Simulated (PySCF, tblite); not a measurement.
**C₆H₈O₄S: geometry, infrared bands and NMR shifts**

Wanted: the infrared bands and NMR shifts of C₆H₈O₄S (`COC1=C(OC)S(=O)(=O)C=C1`), by calculation.

The runs use tblite 0.8.0 and PySCF 2.14.0, with density-fitted response routines of our own; the level of theory stands in each step. All values are computed, except where a source is named. Atoms count from 0, in the outputs and in this text.

**1. The molecule as given**

19 atoms, charge 0, multiplicity 1; geometry from: force field or distance geometry start.

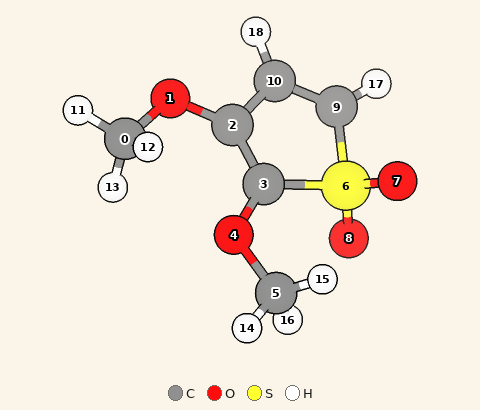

The starting geometry (carbon grey, oxygen red, sulfur yellow, hydrogen white), atoms numbered.

**2. Relaxing the molecule with GFN2-xTB**

What the job is given:

```
{"job": {"kind": "relax", "xc": "GFN2-xTB", "basis": "xTB"}, "charge": 0, "multiplicity": 1}
C      2.715700    -0.231800     0.211500
O      2.000500     1.002200     0.040700
C      0.653600     0.939800    -0.038400
C     -0.213200    -0.094300    -0.016200
O      0.153500    -1.425600     0.146500
C     -0.932100    -2.350200     0.143600
S     -1.845800     0.544500    -0.186600
O     -2.399800     0.136300    -1.452100
O     -2.580000     0.356900     1.053000
C     -1.325200     2.187200    -0.291100
C      0.009500     2.234900    -0.206400
H      3.771400    -0.000500     0.269200
H      2.548900    -0.884900    -0.639400
H      2.429900    -0.723200     1.145300
H     -0.509400    -3.343500     0.269700
H     -1.473100    -2.328600    -0.791000
H     -1.597300    -2.163000     0.993700
H     -2.009600     3.001200    -0.419100
H      0.592700     3.151600    -0.240400
```

Started as:

```sh
> OMP_NUM_THREADS=1 python probes_run.py task.json out
```

This one command runs all jobs of the session in turn.

**Question.** This job is followed by: GFN2-xTB harmonic vibrations, gas phase; GIAO PBE0/pcSseg-1 NMR shielding, non-relativistic, gas phase. What will the session give for the following? strongest single infrared mode (GFN2-xTB); zero-point energy (GFN2-xTB); 13C shifts against TMS (PBE0/pcSseg-1); 1H shifts against TMS (PBE0/pcSseg-1, means over atoms taken as alike); 17O shifts against H2O (PBE0/pcSseg-1, means over atoms taken as alike); 33S shifts against CS2 (PBE0/pcSseg-1); surface potential, least and greatest.

**Answer**, as computed:

```
                                                               quantity                                       value
                              strongest single infrared mode (GFN2-xTB)                       1245 cm⁻¹, 492 km/mol
                                           zero-point energy (GFN2-xTB)                               84.6 kcal/mol
                                 13C shifts against TMS (PBE0/pcSseg-1)  143.2, 139.8, 137.4, 128.5, 59.7, 56.5 ppm
 1H shifts against TMS (PBE0/pcSseg-1, means over atoms taken as alike)                  6.57, 5.97, 4.60, 4.08 ppm
17O shifts against H2O (PBE0/pcSseg-1, means over atoms taken as alike)                       193.4, 93.2, 71.5 ppm
                                 33S shifts against CS2 (PBE0/pcSseg-1)                                     325 ppm
                                  surface potential, least and greatest                          -1.55 V and 1.33 V
```

What this shows: Over 38 steps the energy fell by 0.212 eV; of the close pairs, S6–C9 changed most, 1.726 to 1.792 Å. All 51 modes are real, so the xTB geometry is a minimum. The strongest single mode, at 1245 cm⁻¹, has its largest shares on S6, O7 and O8 (the list is cut at 3 atoms). Unscaled tight-binding wavenumbers are off by several per cent, some by more. Its intensities can rank the bands wrongly. At PBE0/pcSseg-1: The widest tensor belongs to S6: span 234 ppm, with a paramagnetic part of -873 ppm. By nearest atom (PBE0/pcSseg-1), the HOMO sits on C2, C3 about 20 % each; O4 18 % and the LUMO on C9, C10 about 22 % each; C3 15 %.

Wall time with 19 atoms in the input: PBE0/pcSseg-1 NMR shielding in PySCF, 68 s, on one thread of Arm Neoverse V2. The hosts were shared with other jobs.
